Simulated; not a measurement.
# Geometry relaxation of AlTl2Ga4B3N10 (part 1 of 2)

- system: AlTl2Ga4B3N10 (20 atoms in the cell)
- method: DFT PBE, scalar-relativistic, plane waves, PAW, no spin polarisation

The structure was built on a prototype by a generator; it need not be a known phase. It belongs to a series of runs on one base structure; here: elements placed on the zinc blende lattice with like neighbours, relaxed further on a centred mesh. Figures and captions count atoms from 1; the log counts them from 0 in places.

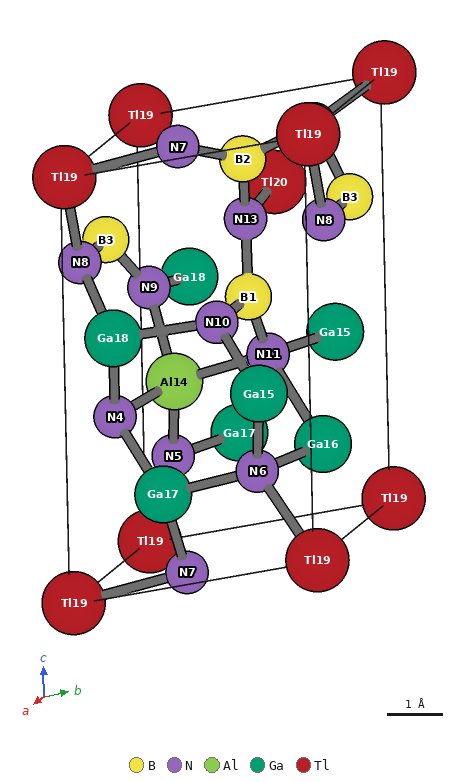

The input geometry (ball-and-stick view of the cell of the calculation, set on other vectors, seen slightly off an axis; atoms are numbered from 1 in the order of the input). An atom can appear more than once, as a periodic image.

### Results in brief

```json
{"quantity": "outcome", "value": "converged"}
{"quantity": "space group (tolerance 0.01 Å)", "value": "P1 (1)"}
{"quantity": "electrons treated", "value": "140"}
{"quantity": "free energy", "value": "−42869.8865 eV"}
{"quantity": "Fermi energy", "value": "9.103 eV"}
{"quantity": "gap on the k-point mesh", "value": "0.75 eV"}
{"quantity": "pressure", "value": "−0.03 GPa"}
{"quantity": "final volume", "value": "232.76 Å³"}
{"quantity": "largest force (length of the vector) at the end", "value": "0.042 eV/Å"}
{"quantity": "final cell", "value": "a = 5.859 Å, b = 5.423 Å, c = 8.572 Å, α = 80.22°, β = 66.50°, γ = 68.81°"}
{"quantity": "hardware", "value": "4 threads of Arm Neoverse V2, 24 GiB of memory available, shared host"}
{"quantity": "wall time", "value": "21 s (CPU time 81 s)"}
{"quantity": "peak memory", "value": "0.95 GiB"}
```

Spin–orbit coupling is left out, which matters for Tl.

### The input
```yaml
crystal:
  lattice:
    - [2.5133531941, 2.2650441099, 4.7828020051]
    - [-2.025704507, -2.217317676, 4.5151144446]
    - [6.8581161516, -4.3980476057, 2.6663524108]
  atoms:
    - { symbol: B, position: [0.2103209204, 0.5452997122, 0.4034896763] }
    - { symbol: B, position: [0.5285354338, 0.5563213985, 0.0774993374] }
    - { symbol: B, position: [0.8118264732, 0.5150664042, 0.2145908984] }
    - { symbol: "N", position: [0.5617867056, 0.8543540142, 0.5940808194] }
    - { symbol: "N", position: [0.4653717845, 0.35374037, 0.7662517637] }
    - { symbol: "N", position: [0.963970177, 0.8811731434, 0.7768429815] }
    - { symbol: "N", position: [0.4290170092, 0.8098342557, 0.9931209725] }
    - { symbol: "N", position: [0.7819441548, 0.7956360979, 0.2256948201] }
    - { symbol: "N", position: [0.7819682458, 0.347114204, 0.3633228416] }
    - { symbol: "N", position: [0.1549612461, 0.8310574935, 0.4179423703] }
    - { symbol: "N", position: [0.078109036, 0.3943683672, 0.5630270775] }
    - { symbol: "N", position: [0.8248173916, 0.4379328793, 0.0379963096] }
    - { symbol: "N", position: [0.3496294391, 0.4529622648, 0.2300938782] }
    - { symbol: Al, position: [0.7047539181, 0.4809015734, 0.5786148305] }
    - { symbol: Ga, position: [0.2095132178, 0.999796807, 0.5828503377] }
    - { symbol: Ga, position: [0.1074297931, 0.4999973168, 0.7836735174] }
    - { symbol: Ga, position: [0.604345998, 0.9805929636, 0.7815405871] }
    - { symbol: Ga, position: [0.8004273056, 0.9826512761, 0.3957361155] }
    - { symbol: Tl, position: [0.0091732802, 0.9753684687, 0.9993365273] }
    - { symbol: Tl, position: [0.374557178, 0.0587874768, 0.2008562232] }
  symmetry: { detect: false }
basis:
  ecutwfc: 420
kpoints:
  mp_grid: { grid: [4, 4, 2] }
hamiltonian:
  xc: pbe
scf:
  occupations: { method: gaussian, width: 0.1 }
  lower_state_search: "off"
output:
  forces: true
  stress: true
  eigenvalues: true
relax:
  adjacent_minimum: "off"
  f_tol: 0.04
  max_steps: 25
  cell: { stress_tol: 0.3 }
```

Launched with:
```bash
dft run input.yaml --threads 4 --pin off --max-ram 9216MiB --backend cpu --events-out ev --progress --plain --runs-dir out
```

### The program's output
```
Engine: dft, aarch64-unknown-linux-gnu
Pseudopotentials: kind: paw
Pseudopotential: B, paw, valence charge 3, recommended cutoff 420 eV (normal), B.paw
Pseudopotential: N, paw, valence charge 5, recommended cutoff 420 eV (normal), N.paw
Pseudopotential: Al, paw, valence charge 3, recommended cutoff 420 eV (normal), Al.paw
Pseudopotential: Ga, paw, valence charge 13, recommended cutoff 420 eV (normal), Ga.paw
Pseudopotential: Tl, paw, valence charge 13, recommended cutoff 420 eV (normal), Tl.paw
Functional definition: PBE
  parameter kappa = 0.804
  parameter beta = 0.06672455060314922
  exchange = pbe_x(kappa = kappa, mu = beta*pi^2/3)
  correlation = pbe_c(beta = beta)
Crystal: 20 atoms, lattice volume = 232.763 Å³
Basis set: ecut = 420 eV, 4541 PW (Γ), exchange–correlation on 80×80×120 points (8 copies of the dense FFT grid, shifted against one another)
Bands: 90, of which v1, the nominal top of the filled ones, is band 70 counted from 1 (69 counted from 0)
Symmetry: 1 space group operations
k-points: 20 of 32 (time reversal used)
Non-local potential: B, projectors of the file, l = 0: 2, l = 1: 2, l = 2: 1
Non-local potential: N, projectors of the file, l = 0: 2, l = 1: 2, l = 2: 1
Non-local potential: Al, projectors of the file, l = 0: 2, l = 1: 2, l = 2: 1
Non-local potential: Ga, projectors of the file, l = 0: 2, l = 1: 2, l = 2: 3, l = 3: 1
Non-local potential: Tl, projectors of the file, l = 0: 2, l = 1: 2, l = 2: 2, l = 3: 1
PAW form: soft (Blöchl's): semilocal exchange-correlation on the pseudo side does not see the compensation charge
PAW one-centre angular grid: B, 110 points (default); XC on 64 Gauss nodes
PAW one-centre angular grid: N, 110 points (default); XC on 64 Gauss nodes
PAW one-centre angular grid: Al, 110 points (default); XC on 64 Gauss nodes
PAW one-centre angular grid: Ga, 590 points (default); XC on 64 Gauss nodes
PAW one-centre angular grid: Tl, 590 points (default); XC on 64 Gauss nodes
Initial density: superposition of atomic densities (neutral atoms: chi_scale 0, normalization atom), corrected by the library's trained network
Initial wavefunctions: pseudopotential atomic-orbital guess
Functional: x = pbe(κ = 0.804, μ = 0.2195149727645171), c = pbe(β = 0.06672455060314922)
SCF iter   1: F=—  HF=-42869.899381 eV  |F-HF|=—  |Δ(HF+E_count)|=         —  Δρ=4.84e-3  dr2=8.93e-2  ethr=1.77e-3  ⟨swp⟩=5.8  Hψ=6819  notcnv=0  defer=75
preconditioner: auto → Resta (q_TF=auto, 2.507 Å⁻¹)  ε∞=4.8  [insulator: Δε(μ)=0.809 eV  Ē_g=14.825 eV  σ=0.100 eV  W_gap=1.00  n_scr=66 (ndim 8)  ℏωp=28.8 eV  f_vac=0.010  D(μ)=0.00/eV (n_scr^D=0)  ε∞_Penn≈4.8]
SCF iter   2: F=—  HF=-42869.890998 eV  |F-HF|=—  |Δ(HF+E_count)|=   8.38e-3  Δρ=2.48e-3  dr2=2.84e-2  ethr=6.38e-5  ⟨swp⟩=1.0  Hψ=2080  notcnv=0  defer=103
SCF iter   3: F=—  HF=-42869.886636 eV  |F-HF|=—  |Δ(HF+E_count)|=   4.36e-3  Δρ=5.15e-4  dr2=9.59e-4  ethr=2.03e-5  ⟨swp⟩=2.0  Hψ=2061  notcnv=0  defer=103
SCF iter   4: F=—  HF=-42869.886439 eV  |F-HF|=—  |Δ(HF+E_count)|=   1.97e-4  Δρ=2.96e-4  dr2=1.67e-4  ethr=6.85e-7  ⟨swp⟩=2.0  Hψ=2900  notcnv=0  defer=103
SCF iter   5: F=—  HF=-42869.886337 eV  |F-HF|=—  |Δ(HF+E_count)|=   1.01e-4  Δρ=8.59e-5  dr2=1.80e-5  ethr=1.19e-7  ⟨swp⟩=2.0  Hψ=2890  notcnv=0  defer=103
SCF iter   6: F=—  HF=-42869.886466 eV  |F-HF|=—  |Δ(HF+E_count)|=   1.29e-4  Δρ=2.55e-5  dr2=1.67e-6  ethr=1.29e-8  ⟨swp⟩=2.0  Hψ=2786  notcnv=0  defer=108
SCF iter   7: F=-42869.886467 eV  HF=-42869.886467 eV  |F-HF|=3.71e-8  |Δ(HF+E_count)|=   9.12e-7  Δρ=5.95e-6  dr2=9.65e-8  ethr=7.14e-11  ⟨swp⟩=10.1  Hψ=9645  notcnv=0
SCF 1 converged in 7 iterations: F = -42869.886467 eV  dr2 = 9.65e-8
  greatest PAW one-centre occupation: 0.996 electrons in one spin orbital (limit 2), on the Ga atom at site 15 (counted from 0), in its partial waves of l = 2
relax step   1: F+E_penalty+E_count = -42869.88646744 eV  Δ(F+E_penalty+E_count) = +0.000e0 eV  max|allowed force component| = 3.220e-2 eV/Å  Δτ_max = 0.0000 Å  P = -0.035 GPa  Ω = 232.763 Å³  (7 SCF iters, dr2 threshold 1.00e-7 eV, accepted)
Initial density: handed on by an earlier stage of this run
Initial wavefunctions: pseudopotential atomic-orbital guess (no wavefunctions were taken with the density)
iter 1 solved again at ethr=5.85e-8 eV; its pass at ethr=3.10e-3 eV (dr2=8.19e-5 eV) is discarded
SCF iter   1: F=—  HF=-42869.886338 eV  |F-HF|=—  |Δ(HF+E_count)|=         —  Δρ=6.39e-6  dr2=1.04e-7  ethr=5.85e-8  ⟨swp⟩=3.5  Hψ=12172  notcnv=0
preconditioner: auto → Resta (q_TF=auto, 2.507 Å⁻¹)  ε∞=4.8  [insulator: Δε(μ)=0.754 eV  Ē_g=14.817 eV  σ=0.100 eV  W_gap=1.00  n_scr=66 (ndim 8)  ℏωp=28.8 eV  f_vac=0.011  D(μ)=0.00/eV (n_scr^D=0)  ε∞_Penn≈4.8]
SCF iter   2: F=—  HF=-42869.886467 eV  |F-HF|=—  |Δ(HF+E_count)|=   1.30e-4  Δρ=3.77e-6  dr2=4.31e-8  ethr=7.40e-11  ⟨swp⟩=2.9  Hψ=3298  notcnv=0
SCF iter   3: F=—  HF=-42869.886467 eV  |F-HF|=—  |Δ(HF+E_count)|=   2.72e-8  Δρ=2.09e-6  dr2=1.53e-8  ethr=3.08e-11  ⟨swp⟩=2.0  Hψ=3000  notcnv=0
SCF iter   4: F=-42869.886467 eV  HF=-42869.886467 eV  |F-HF|=8.73e-11  |Δ(HF+E_count)|=   1.34e-8  Δρ=6.53e-7  dr2=1.19e-9  ethr=5.14e-12  ⟨swp⟩=7.0  Hψ=7157  notcnv=0
SCF 2 converged in 4 iterations: F = -42869.886467 eV  dr2 = 1.19e-9
relax step   2: F+E_penalty+E_count = -42869.88646747 eV  Δ(F+E_penalty+E_count) = -3.551e-8 eV  max|allowed force component| = 3.222e-2 eV/Å  Δτ_max = 0.0000 Å  P = -0.035 GPa  Ω = 232.763 Å³  stress off target by 9.40e-2 GPa  SCF on the basis re-selected at this cell (its energy is not comparable with the rows above)  (4 SCF iters)
```

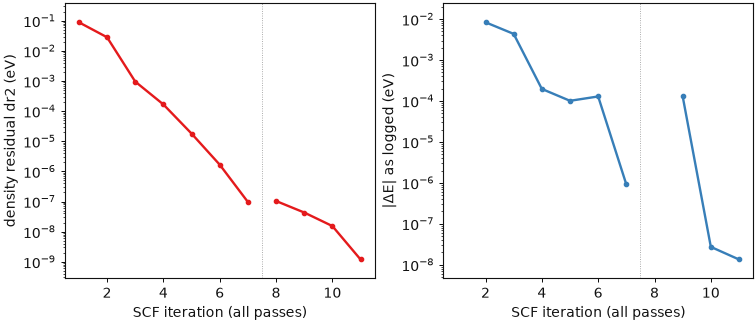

Convergence of the self-consistent field: density residual dr2 and size of the energy change against the SCF iteration. The dotted lines part the SCF passes of the relaxation: geometry steps, rejected trials and re-solves on a re-selected basis. The passes take 7 and 4 iterations.

```
basis re-selected at this cell: Δ(F+E_penalty+E_count) = -3.551e-8 eV, ΔP = -0.000 GPa vs the last step (what re-selecting the basis moved, of the pressure what is left beyond the Pulay correction that the steps carried, after the strain that the cell walked since its last selection, with what the two solves' SCF thresholds leave and, on support functions, any second-order correction that the steps lacked; it is no measure of the basis error at this ecutwfc). This SCF's stress stands 9.40e-2 GPa from its target on what of the cell is left free (relax.cell.stress_tol is 3.00e-1 GPa) and its largest allowed force component is 3.22e-2 eV/Å (relax.f_tol is 4.00e-2 eV/Å): within both
SCF converged after 4 iterations
Free energy (F): -42869.886467 eV
Harris-Foulkes:  -42869.886467 eV  (|F-HF|=8.73e-11)
Internal energy: -42869.886467 eV  (E = F + TS)
E sigma→0 (E₀):  -42869.886467 eV
Fermi energy:    9.103173 eV
--- Per-component energies (eV) ---
  E_band       = -41.046937
  E_kinetic    = 2615.168022
  E_local      = -12148.985983  (includes V_loc(G=0)·N_el)
  E_nonlocal   = 2852.683974
  E_hartree    = 5247.608567
  E_xc         = -1463.883667
  E_vxc        = -1411.137897  (∫ρ·V_xc dr)
  E_paw        = -30291.305605  (= ΣΔE_a)
  E_vpaw       = -2443.992139  (= ΣTr[D̂ρ^β])
  E_aug_tail   = 0.000670  (compensation charges beyond the density's cutoff)
  E_ewald      = -9681.172448
  E_smearing   = -0.000000  (= −TS)
  E_closure    = -0.000000  (closes the sum)
  Σ components = -42869.886467   (vs F -42869.886467, Δ=0.00e0)
--- Forces (eV/Å), atoms counted from 1 ---
  atom   1  B     -0.02292056     0.03171287     0.01506726
  atom   2  B     -0.00321525    -0.00339695     0.00290298
  atom   3  B      0.01441551    -0.03222389    -0.00503344
  atom   4  N      0.00059962     0.01127079     0.00367432
  atom   5  N     -0.00508470     0.00120562    -0.01034617
  atom   6  N      0.00074891    -0.01590072     0.01216994
  atom   7  N      0.01371519    -0.00337585     0.00504443
  atom   8  N      0.01613005     0.01512392     0.01879759
  atom   9  N     -0.02617850    -0.00015953     0.01553029
  atom  10  N     -0.00522064    -0.00660578     0.02378151
  atom  11  N      0.01295422    -0.00802651     0.00050917
  atom  12  N     -0.02759071     0.02289897    -0.01145541
  atom  13  N      0.00963716     0.00404518    -0.02845204
  atom  14  Al     0.00822388    -0.02548670     0.00204253
  atom  15  Ga    -0.00242640     0.01552184    -0.01098699
  atom  16  Ga     0.00840536     0.00930497    -0.00513245
  atom  17  Ga    -0.00685003    -0.00403137     0.01493295
  atom  18  Ga    -0.00404397     0.00056323    -0.02333836
  atom  19  Tl     0.00328229     0.00417677    -0.00627111
  atom  20  Tl     0.01541591    -0.01662638    -0.01342988
  max |Σ_I F_I| component: 9.51e-6 eV/Å
--- Stress (GPa, compression-positive) ---
       -0.027723      -0.010445       0.079273
       -0.010396      -0.090470      -0.017477
        0.079277      -0.017452       0.014205
  P = ⅓ Tr σ = -0.0347 GPa (-0.347 kbar)
--- Band table (eV; the first three rows and the last of 20) ---
```
